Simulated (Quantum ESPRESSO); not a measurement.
# Band extrema and thermoelectric coefficients of K3SeF (invented, antiperovskite type), part 4 of 5

How do electrons and holes move in K3SeF (invented, antiperovskite type)? Find the band edges, their curvature and the transport coefficients against doping.

Quantum ESPRESSO 7.5; DFT PBE, scalar-relativistic, plane waves, GBRV ultrasoft pseudopotentials.

So far, gap on the ground-state mesh (eV): step 2 (a first look on a coarse mesh) 1.70; step 3 (relaxing cell and atoms, occupations fixed, SCF threshold …) 1.90. The relaxed cell has a = 6.173 Å (conventional setting).

## Step 5: Band mesh and path

Transport needs the bands over the whole zone. They are solved at fixed density on 8×8×8 points, with empty bands.

nscf.in

```
&CONTROL
  verbosity = 'high'
  calculation = 'nscf'
  prefix      = 'x'
  outdir      = './tmp'
  pseudo_dir  = './pseudo'
/
&SYSTEM
  nbnd = 31
  ibrav       = 0
  nat         = 5
  ntyp        = 3
  ecutwfc     = 45.0
  ecutrho     = 270.0
  occupations = 'fixed'
/
&ELECTRONS
  diago_full_acc = .true.
  diago_thr_init = 1.0d-9
  conv_thr         = 1.0d-12
  mixing_beta      = 0.7
  electron_maxstep = 100
/
ATOMIC_SPECIES
 F      18.9984  F.upf
 Se     78.9710  Se.upf
 K      39.0983  K.upf
CELL_PARAMETERS angstrom
     6.172543068    0.000000000    0.000000000
     0.000000000    6.172543068    0.000000000
     0.000000000    0.000000000    6.172543068
ATOMIC_POSITIONS crystal
 F      0.000000000   0.000000000   0.000000000
 Se     0.500000000   0.500000000   0.500000000
 K      0.500000000   0.500000000   0.000000000
 K      0.500000000   0.000000000   0.500000000
 K      0.000000000   0.500000000   0.500000000
K_POINTS automatic
 8 8 8 0 0 0
```

Command:

```console
> OMP_NUM_THREADS=1 mpirun -n 4 pw.x -nk 4 -in nscf.in > nscf.out
```

What it wrote:

```text
[banner, memory and clock lines left out]
Program PWSCF v.7.5

     Atomic positions and unit cell read from directory:
     ./tmp/x.save/

     Message from routine setup:
     using ibrav=0 with symmetry is DISCOURAGED, use correct ibrav instead

     G-vector sticks info

     bravais-lattice index     =            0
     lattice parameter (alat)  =      11.6644  a.u.
     unit-cell volume          =    1587.0441 (a.u.)^3
     number of atoms/cell      =            5
     number of atomic types    =            3
     number of electrons       =        40.00
     number of Kohn-Sham states=           31
     kinetic-energy cutoff     =      45.0000  Ry
     charge density cutoff     =     270.0000  Ry
     Exchange-correlation=  SLA  PW   PBX  PBC
                           (   1   4   3   4   0   0   0)

     celldm(1)=  11.664416  celldm(2)=   0.000000  celldm(3)=   0.000000
     celldm(4)=   0.000000  celldm(5)=   0.000000  celldm(6)=   0.000000

     crystal axes: (cart. coord. in units of alat)
               a(1) = (   1.000000   0.000000   0.000000 )
               a(2) = (   0.000000   1.000000   0.000000 )
               a(3) = (   0.000000   0.000000   1.000000 )

     reciprocal axes: (cart. coord. in units 2 pi/alat)
               b(1) = (  1.000000  0.000000  0.000000 )
               b(2) = (  0.000000  1.000000  0.000000 )
               b(3) = (  0.000000  0.000000  1.000000 )

     PseudoPot. # 1 for F  read from file:
     ./pseudo/F.upf
     Pseudo is Ultrasoft, Zval =  7.0
     Using radial grid of  799 points,  4 beta functions with:
                l(1) =   0
                l(2) =   0
                l(3) =   1
                l(4) =   1
     Q(r) pseudized with  8 coefficients,  rinner =    0.950   0.950   0.950

     PseudoPot. # 2 for Se read from file:
     ./pseudo/Se.upf
     Pseudo is Ultrasoft + core correction, Zval =  6.0
     Using radial grid of  877 points,  6 beta functions with:
                l(1) =   0
                l(2) =   0
                l(3) =   1
                l(4) =   1
                l(5) =   2
                l(6) =   2
     Q(r) pseudized with  8 coefficients,  rinner =    1.300   1.300   1.300
                                                       1.300   1.300

     PseudoPot. # 3 for K  read from file:
     ./pseudo/K.upf
     Pseudo is Ultrasoft + core correction, Zval =  9.0
     Using radial grid of  841 points,  6 beta functions with:
                l(1) =   0
                l(2) =   0
                l(3) =   1
                l(4) =   1
                l(5) =   2
                l(6) =   2
     Q(r) pseudized with  6 coefficients,  rinner =    1.500   1.500   1.500
                                                       1.500   1.500

     atomic species   valence    mass     pseudopotential
     F                 7.00    18.99840     F ( 1.00)
     Se                6.00    78.97100     Se( 1.00)
     K                 9.00    39.09830     K ( 1.00)

     48 Sym. Ops., with inversion, found

   Cartesian axes

     site n.     atom                  positions (alat units)
         1        F      tau(   1) = (   0.0000000   0.0000000   0.0000000  )
         2        Se     tau(   2) = (   0.5000000   0.5000000   0.5000000  )
         3        K      tau(   3) = (   0.5000000   0.5000000   0.0000000  )
         4        K      tau(   4) = (   0.5000000   0.0000000   0.5000000  )
         5        K      tau(   5) = (   0.0000000   0.5000000   0.5000000  )

   Crystallographic axes

     site n.     atom                  positions (cryst. coord.)
         1        F      tau(   1) = (  0.0000000  0.0000000  0.0000000  )
         2        Se     tau(   2) = (  0.5000000  0.5000000  0.5000000  )
         3        K      tau(   3) = (  0.5000000  0.5000000  0.0000000  )
         4        K      tau(   4) = (  0.5000000  0.0000000  0.5000000  )
         5        K      tau(   5) = (  0.0000000  0.5000000  0.5000000  )

     number of k points=    35
                       cart. coord. in units 2pi/alat
        k(    1) = (   0.0000000   0.0000000   0.0000000), wk =   0.0039062
        k(    2) = (   0.0000000   0.0000000   0.1250000), wk =   0.0234375
        k(    3) = (   0.0000000   0.0000000   0.2500000), wk =   0.0234375
        k(    4) = (   0.0000000   0.0000000   0.3750000), wk =   0.0234375
        k(    5) = (   0.0000000   0.0000000  -0.5000000), wk =   0.0117188
        k(    6) = (   0.0000000   0.1250000   0.1250000), wk =   0.0468750
        [...]

                       cryst. coord.
        k(    1) = (   0.0000000   0.0000000   0.0000000), wk =   0.0039062
        k(    2) = (   0.0000000   0.0000000   0.1250000), wk =   0.0234375
        k(    3) = (   0.0000000   0.0000000   0.2500000), wk =   0.0234375
        k(    4) = (   0.0000000   0.0000000   0.3750000), wk =   0.0234375
        k(    5) = (   0.0000000   0.0000000  -0.5000000), wk =   0.0117188
        k(    6) = (   0.0000000   0.1250000   0.1250000), wk =   0.0468750
        [...]

     Dense  grid:   119009 G-vectors     FFT dimensions: (  64,  64,  64)

     Smooth grid:    64589 G-vectors     FFT dimensions: (  50,  50,  50)

     Dynamical RAM for                 wfc:       3.83 MB

     Dynamical RAM for     wfc (w. buffer):       3.83 MB

     Dynamical RAM for           str. fact:       5.45 MB

     Dynamical RAM for           local pot:       0.00 MB

     Dynamical RAM for          nlocal pot:       9.88 MB

     Dynamical RAM for                qrad:       3.96 MB

     Dynamical RAM for          rho,v,vnew:      11.45 MB

     Dynamical RAM for           G-vectors:       7.30 MB

     Dynamical RAM for          h,s,v(r/c):       0.18 MB

     Dynamical RAM for          <psi|beta>:       0.04 MB

     Dynamical RAM for                 psi:       7.65 MB

     Dynamical RAM for                hpsi:       7.65 MB

     Dynamical RAM for                spsi:       7.65 MB

     Dynamical RAM for      wfcinit/wfcrot:       7.68 MB

     Dynamical RAM for           addusdens:      87.16 MB

     The potential is recalculated from file :
     ./tmp/x.save/charge-density

     Starting wfcs are   32 randomized atomic wfcs

     Band Structure Calculation
     Davidson diagonalization with overlap

     Computing kpt #:     1  of     9 on this pool
     c_bands:  2 eigenvalues not converged

     Computing kpt #:     2  of     9 on this pool
     c_bands:  2 eigenvalues not converged

     Computing kpt #:     3  of     9 on this pool

     Computing kpt #:     4  of     9 on this pool

     Computing kpt #:     5  of     9 on this pool

     Computing kpt #:     6  of     9 on this pool
     c_bands:  1 eigenvalues not converged

     Computing kpt #:     7  of     9 on this pool

     Computing kpt #:     8  of     9 on this pool

     Computing kpt #:     9  of     9 on this pool

     ethr =  1.00E-09,  avg # of iterations = 89.2

     End of band structure calculation

          k = 0.0000 0.0000 0.0000 (  8217 PWs)   bands (ev):

   -29.5131 -29.5011 -29.5011 -18.4084 -13.0837 -13.0837 -13.0837 -13.0503
   -13.0503 -13.0503 -12.9047 -12.9047 -12.9047  -9.9263  -0.1125  -0.1125
    -0.1125   0.3151   0.3151   0.3151   2.2173   4.7728   4.7728   5.2731
     5.2731   5.2731   6.9985   6.9985   6.9985   7.8674   7.8678

          k = 0.0000 0.0000 0.1250 (  8137 PWs)   bands (ev):

   -29.5127 -29.5015 -29.5011 -18.4084 -13.0822 -13.0819 -13.0819 -13.0509
   -13.0509 -13.0505 -12.9163 -12.9057 -12.9057  -9.9014  -0.1228  -0.1105
    -0.1105   0.1960   0.3043   0.3043   2.3344   4.7386   4.8493   5.2913
     5.2913   5.2988   6.7306   7.0396   7.0396   7.7788   7.8408

          k = 0.0000 0.0000 0.2500 (  8121 PWs)   bands (ev):

   -29.5115 -29.5026 -29.5011 -18.4084 -13.0782 -13.0772 -13.0772 -13.0527
   -13.0527 -13.0509 -12.9452 -12.9084 -12.9084  -9.8414  -0.1596  -0.1053
    -0.1053  -0.0464   0.2781   0.2781   2.6332   4.5315   5.0716   5.3325
     5.3325   5.3658   6.4872   7.1573   7.1573   7.5296   7.5710

          k = 0.0000 0.0000 0.3750 (  8065 PWs)   bands (ev):

   -29.5100 -29.5041 -29.5011 -18.4084 -13.0717 -13.0712 -13.0712 -13.0557
   -13.0557 -13.0512 -12.9756 -12.9112 -12.9112  -9.7815  -0.3117  -0.1420
    -0.0994  -0.0994   0.2516   0.2516   3.0431   4.1042   5.3697   5.3697
     5.4042   5.4419   6.4752   6.9026   7.3163   7.3163   7.3690

     [... levels at further points cut ...]
          k =-0.5000-0.5000-0.5000 (  8144 PWs)   bands (ev):

   -29.5050 -29.5050 -29.5050 -18.4083 -13.2201 -13.0977 -13.0977 -13.0977
   -13.0200 -13.0200 -13.0200 -12.8572 -12.8572  -9.4503  -0.4578  -0.4578
    -0.4578  -0.1221  -0.1221  -0.1221   4.9020   4.9020   4.9020   5.0018
     5.4807   5.4807   5.4807   6.9951   6.9951   6.9951   7.1530

     highest occupied, lowest unoccupied level (ev):     0.3151    2.2173

     XML data file, pseudopotentials, collected wavefunctions
```

Elapsed: 35 s, on 4 MPI ranks of AMD EPYC 9R14 (Zen 4), shared host; peak memory 0.17 GiB.

Numbers from this step:

- gap on the band mesh: 1.902 eV

## Step 6: Bands along a path

The levels are followed along a path through the zone.

A path through the symmetry points, for the eye.

bands.in, as its differences from nscf.in of step 5:

```diff
@@ -2,3 +2,3 @@
   verbosity = 'high'
-  calculation = 'nscf'
+  calculation = 'bands'
   prefix      = 'x'
@@ -37,3 +37,12 @@
  K      0.000000000   0.500000000   0.500000000
-K_POINTS automatic
- 8 8 8 0 0 0
+K_POINTS crystal
+ 50
+   0.000000000  0.000000000  0.000000000 1
+   0.000000000  0.062500000  0.000000000 1
+   0.000000000  0.125000000  0.000000000 1
+   0.000000000  0.187500000  0.000000000 1
+   0.000000000  0.250000000  0.000000000 1
+   0.000000000  0.312500000  0.000000000 1
+   0.000000000  0.375000000  0.000000000 1
+   0.000000000  0.437500000  0.000000000 1
+      [... 42 more points cut here ...]
```

Command:

```console
> OMP_NUM_THREADS=1 mpirun -n 4 pw.x -nk 4 -in bands.in > bands.out
```

What it wrote:

```text
[banner, memory and clock lines left out]
Program PWSCF v.7.5

     Atomic positions and unit cell read from directory:
     ./tmp/x.save/

     Message from routine setup:
     using ibrav=0 with symmetry is DISCOURAGED, use correct ibrav instead

     G-vector sticks info

     bravais-lattice index     =            0
     lattice parameter (alat)  =      11.6644  a.u.
     unit-cell volume          =    1587.0441 (a.u.)^3
     number of atoms/cell      =            5
     number of atomic types    =            3
     number of electrons       =        40.00
     number of Kohn-Sham states=           31
     kinetic-energy cutoff     =      45.0000  Ry
     charge density cutoff     =     270.0000  Ry
     Exchange-correlation=  SLA  PW   PBX  PBC
                           (   1   4   3   4   0   0   0)

     celldm(1)=  11.664416  celldm(2)=   0.000000  celldm(3)=   0.000000
     celldm(4)=   0.000000  celldm(5)=   0.000000  celldm(6)=   0.000000

     crystal axes: (cart. coord. in units of alat)
               a(1) = (   1.000000   0.000000   0.000000 )
               a(2) = (   0.000000   1.000000   0.000000 )
               a(3) = (   0.000000   0.000000   1.000000 )

     reciprocal axes: (cart. coord. in units 2 pi/alat)
               b(1) = (  1.000000  0.000000  0.000000 )
               b(2) = (  0.000000  1.000000  0.000000 )
               b(3) = (  0.000000  0.000000  1.000000 )

     PseudoPot. # 1 for F  read from file:
     ./pseudo/F.upf
     Pseudo is Ultrasoft, Zval =  7.0
     Using radial grid of  799 points,  4 beta functions with:
                l(1) =   0
                l(2) =   0
                l(3) =   1
                l(4) =   1
     Q(r) pseudized with  8 coefficients,  rinner =    0.950   0.950   0.950

     PseudoPot. # 2 for Se read from file:
     ./pseudo/Se.upf
     Pseudo is Ultrasoft + core correction, Zval =  6.0
     Using radial grid of  877 points,  6 beta functions with:
                l(1) =   0
                l(2) =   0
                l(3) =   1
                l(4) =   1
                l(5) =   2
                l(6) =   2
     Q(r) pseudized with  8 coefficients,  rinner =    1.300   1.300   1.300
                                                       1.300   1.300

     PseudoPot. # 3 for K  read from file:
     ./pseudo/K.upf
     Pseudo is Ultrasoft + core correction, Zval =  9.0
     Using radial grid of  841 points,  6 beta functions with:
                l(1) =   0
                l(2) =   0
                l(3) =   1
                l(4) =   1
                l(5) =   2
                l(6) =   2
     Q(r) pseudized with  6 coefficients,  rinner =    1.500   1.500   1.500
                                                       1.500   1.500

     atomic species   valence    mass     pseudopotential
     F                 7.00    18.99840     F ( 1.00)
     Se                6.00    78.97100     Se( 1.00)
     K                 9.00    39.09830     K ( 1.00)

     48 Sym. Ops., with inversion, found

   Cartesian axes

     site n.     atom                  positions (alat units)
         1        F      tau(   1) = (   0.0000000   0.0000000   0.0000000  )
         2        Se     tau(   2) = (   0.5000000   0.5000000   0.5000000  )
         3        K      tau(   3) = (   0.5000000   0.5000000   0.0000000  )
         4        K      tau(   4) = (   0.5000000   0.0000000   0.5000000  )
         5        K      tau(   5) = (   0.0000000   0.5000000   0.5000000  )

   Crystallographic axes

     site n.     atom                  positions (cryst. coord.)
         1        F      tau(   1) = (  0.0000000  0.0000000  0.0000000  )
         2        Se     tau(   2) = (  0.5000000  0.5000000  0.5000000  )
         3        K      tau(   3) = (  0.5000000  0.5000000  0.0000000  )
         4        K      tau(   4) = (  0.5000000  0.0000000  0.5000000  )
         5        K      tau(   5) = (  0.0000000  0.5000000  0.5000000  )

     number of k points=    50
                       cart. coord. in units 2pi/alat
        k(    1) = (   0.0000000   0.0000000   0.0000000), wk =   0.0400000
        k(    2) = (   0.0000000   0.0625000   0.0000000), wk =   0.0400000
        k(    3) = (   0.0000000   0.1250000   0.0000000), wk =   0.0400000
        k(    4) = (   0.0000000   0.1875000   0.0000000), wk =   0.0400000
        k(    5) = (   0.0000000   0.2500000   0.0000000), wk =   0.0400000
        k(    6) = (   0.0000000   0.3125000   0.0000000), wk =   0.0400000
        [...]

                       cryst. coord.
        k(    1) = (   0.0000000   0.0000000   0.0000000), wk =   0.0400000
        k(    2) = (   0.0000000   0.0625000   0.0000000), wk =   0.0400000
        k(    3) = (   0.0000000   0.1250000   0.0000000), wk =   0.0400000
        k(    4) = (   0.0000000   0.1875000   0.0000000), wk =   0.0400000
        k(    5) = (   0.0000000   0.2500000   0.0000000), wk =   0.0400000
        k(    6) = (   0.0000000   0.3125000   0.0000000), wk =   0.0400000
        [...]

     Dense  grid:   119009 G-vectors     FFT dimensions: (  64,  64,  64)

     Smooth grid:    64589 G-vectors     FFT dimensions: (  50,  50,  50)

     Dynamical RAM for                 wfc:       3.83 MB

     Dynamical RAM for     wfc (w. buffer):       3.83 MB

     Dynamical RAM for           str. fact:       5.45 MB

     Dynamical RAM for           local pot:       0.00 MB

     Dynamical RAM for          nlocal pot:       9.88 MB

     Dynamical RAM for                qrad:       3.96 MB

     Dynamical RAM for          rho,v,vnew:      11.45 MB

     Dynamical RAM for           G-vectors:       7.30 MB

     Dynamical RAM for          h,s,v(r/c):       0.18 MB

     Dynamical RAM for          <psi|beta>:       0.04 MB

     Dynamical RAM for                 psi:       7.65 MB

     Dynamical RAM for                hpsi:       7.65 MB

     Dynamical RAM for                spsi:       7.65 MB

     Dynamical RAM for      wfcinit/wfcrot:       7.68 MB

     Dynamical RAM for           addusdens:      87.16 MB

     The potential is recalculated from file :
     ./tmp/x.save/charge-density

     Starting wfcs are   32 randomized atomic wfcs

     Band Structure Calculation
     Davidson diagonalization with overlap

     Computing kpt #:     1  of    13 on this pool
     c_bands:  2 eigenvalues not converged

     Computing kpt #:     2  of    13 on this pool
     c_bands:  2 eigenvalues not converged

     Computing kpt #:     3  of    13 on this pool
     c_bands:  2 eigenvalues not converged

     Computing kpt #:     4  of    13 on this pool

     Computing kpt #:     5  of    13 on this pool

     Computing kpt #:     6  of    13 on this pool

     Computing kpt #:     7  of    13 on this pool

     Computing kpt #:     8  of    13 on this pool

     Computing kpt #:     9  of    13 on this pool

     Computing kpt #:    10  of    13 on this pool

     Computing kpt #:    11  of    13 on this pool

     Computing kpt #:    12  of    13 on this pool

     Computing kpt #:    13  of    13 on this pool

     ethr =  1.00E-09,  avg # of iterations = 94.1

     End of band structure calculation

          k = 0.0000 0.0000 0.0000 (  8217 PWs)   bands (ev):

   -29.5131 -29.5011 -29.5011 -18.4084 -13.0837 -13.0837 -13.0837 -13.0503
   -13.0503 -13.0503 -12.9047 -12.9047 -12.9047  -9.9263  -0.1125  -0.1125
    -0.1125   0.3151   0.3151   0.3151   2.2173   4.7728   4.7728   5.2731
     5.2731   5.2731   6.9985   6.9985   6.9985   7.8674   7.8678

          k = 0.0000 0.0625 0.0000 (  8153 PWs)   bands (ev):

   -29.5130 -29.5012 -29.5011 -18.4084 -13.0832 -13.0832 -13.0832 -13.0505
   -13.0505 -13.0504 -12.9076 -12.9048 -12.9048  -9.9198  -0.1151  -0.1120
    -0.1120   0.2831   0.3123   0.3123   2.2478   4.7667   4.7921   5.2779
     5.2779   5.2797   6.9076   7.0089   7.0089   7.8451   7.8627

          k = 0.0000 0.1250 0.0000 (  8137 PWs)   bands (ev):

   -29.5127 -29.5015 -29.5011 -18.4084 -13.0822 -13.0819 -13.0819 -13.0509
   -13.0509 -13.0505 -12.9163 -12.9057 -12.9057  -9.9014  -0.1228  -0.1105
    -0.1105   0.1960   0.3043   0.3043   2.3344   4.7386   4.8493   5.2913
     5.2913   5.2988   6.7306   7.0396   7.0396   7.7788   7.8408

          k = 0.0000 0.1875 0.0000 (  8105 PWs)   bands (ev):

   -29.5122 -29.5020 -29.5011 -18.4084 -13.0806 -13.0798 -13.0798 -13.0516
   -13.0516 -13.0506 -12.9294 -12.9069 -12.9069  -9.8739  -0.1358  -0.1082
    -0.1082   0.0760   0.2923   0.2923   2.4662   4.6662   4.9434   5.3107
     5.3107   5.3285   6.5764   7.0900   7.0900   7.6824   7.7580

     [... levels at further points cut ...]
          k = 0.5000 0.5000 0.0000 (  8068 PWs)   bands (ev):

   -29.5051 -29.5050 -29.5050 -18.4084 -13.1095 -13.0976 -13.0595 -13.0595
   -13.0578 -13.0578 -13.0199 -12.9223 -12.8572  -9.5988  -0.4794  -0.4794
    -0.0966  -0.0652  -0.0652   0.1892   4.1769   4.5927   4.5927   4.7646
     5.6732   5.6732   6.3782   6.6406   6.6406   7.3846   7.4570

     XML data file, pseudopotentials, collected wavefunctions
```

Wall time 53 s (4 MPI ranks); peak memory 0.17 GiB; 3.5 min of CPU time.

Electronic bands along the path, in eV, zero at the Fermi or highest occupied level of the dense run; v1 is the highest filled band, c1 the lowest empty one:

```csv
point,v4,v3,v2,v1,c1,c2,c3,c4
Γ,-0.43,0.00,0.00,0.00,1.90,4.46,4.46,4.96
X,-0.41,-0.41,-0.07,-0.07,3.10,3.39,5.07,5.07
M,-0.41,-0.38,-0.38,-0.13,3.86,4.28,4.28,4.45
Γ,-0.43,0.00,0.00,0.00,1.90,4.46,4.46,4.96
R,-0.77,-0.44,-0.44,-0.44,4.59,4.59,4.59,4.69
X,-0.41,-0.41,-0.07,-0.07,3.10,3.39,5.07,5.07
jump to R,-0.77,-0.44,-0.44,-0.44,4.59,4.59,4.59,4.69
M,-0.41,-0.38,-0.38,-0.13,3.86,4.28,4.28,4.45
```

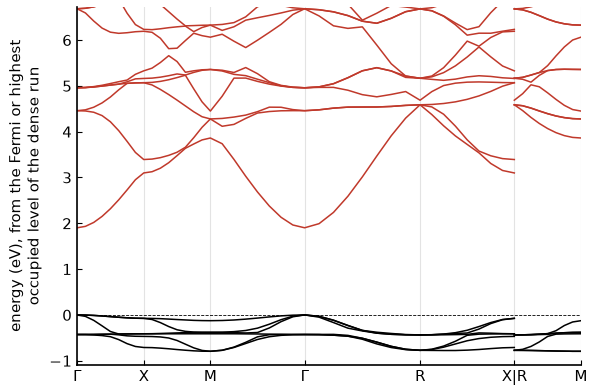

Electronic bands along the path; lines of filled and empty bands in two colours.

On this path the gap is direct, 1.90 eV, with the valence top at Γ and the conduction bottom at Γ.

(Continued in part 5 of 5.)

[Launcher and loader lines and one remark on files are left out of these logs.]

[Logs are printed without paths, hosts, clocks, repeated set-up lines and the standing remarks that a program may print on its own settings, such as how far it seeks lower states.]

[Hosts, paths, dates, database ids (printed as entryN), source tags and the programs' standing remarks are cut or masked in the printed files.]
